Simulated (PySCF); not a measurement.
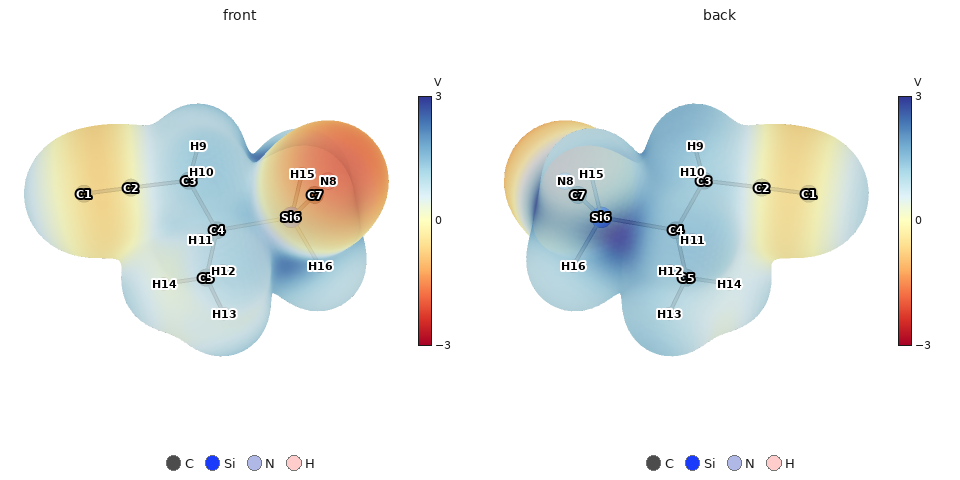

The picture shows: C6H8NSi (SMILES [C]#CC[C@H](C)[SiH2]C#N) (doublet). The molecular electrostatic potential painted on the density surface at 0.004 e/bohr³, seen from the front and from behind; the colour scale runs from red (negative) to blue (positive).

Geometry: GFN2-xTB.

Level of theory: PySCF 2.14.0, density-fitted response routines, UKS B3LYP, pcH-1 on C H N Si, non-relativistic, mean-field spin-orbit, GIAO.

```xyz
16

C    -3.2603    1.5031   -0.3382
C    -2.0833    1.3141   -0.4213
C    -0.6352    1.0881   -0.4870
C    -0.3153   -0.3983   -0.3504
C    -0.7259   -0.9171    1.0256
Si    1.5474   -0.7152   -0.6858
C     2.4637    0.3808    0.5195
N     3.0037    1.0650    1.2628
H    -0.2867    1.4816   -1.4462
H    -0.1652    1.6587    0.3188
H    -0.8934   -0.9419   -1.1068
H    -0.1556   -0.4244    1.8116
H    -0.5643   -1.9904    1.1036
H    -1.7826   -0.7157    1.1961
H     1.9346   -0.2802   -2.0291
H     1.9108   -2.0994   -0.3847
```

### Describe the electrostatic potential map.

The most negative region (about −1.9 V, or −44 kcal/mol for a unit charge) lies over N8, the most positive (about +2.8 V, or +65 kcal/mol for a unit charge) over Si6. N8 is a likely acceptor of a hydrogen bond.

The PySCF run behind this (16 atoms in its input) took 1.9 min (wall time) on one thread of Arm Neoverse V1, with a peak memory of 1 GiB. The host was shared, so the time is rough.
